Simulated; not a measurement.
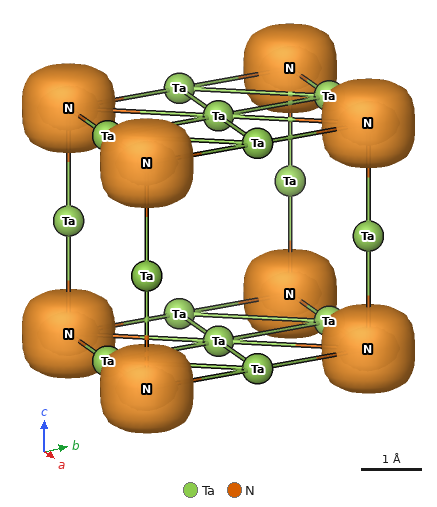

*Ta$_{4}$N. Isosurface of the electron localisation function at 0.7 (orange), seen slightly off an axis. Core shells and regions of very low density are left out. Sticks mark near contacts.*

Space group P6/mmm; a structure generated by program, which may or may not match a known phase; computed without spin polarisation.

These are results of DFT PBE, scalar-relativistic, plane waves, PAW, not measurements.

Core electrons are frozen (PAW), and the valence fields are smoothed inside the atomic spheres.

Question: Where are the electrons localised?

Answer: The ELF exceeds this value in one region wrapped around N (its valence shell), counted in one cell of 5 atoms. Any copies at cell faces, edges or corners count once.

Values along some short contacts:
Ta–N (1.94 Å): the ELF peaks at about 0.90 in the valence shell of N, 0.6 Å from its nucleus, and drops to about 0.25 between the two atoms (no localised pair shows between them). Ta–Ta (2.63 Å): the ELF is about 0.35 at the midpoint.

Run time: the PBE cell relaxation behind this (5 atoms in its input) took 75 s of wall time on one thread of Intel Xeon Platinum 8259CL (Skylake/Cascade Lake), with a peak memory of 0.58 GiB. The host was shared, and the program was a development build.
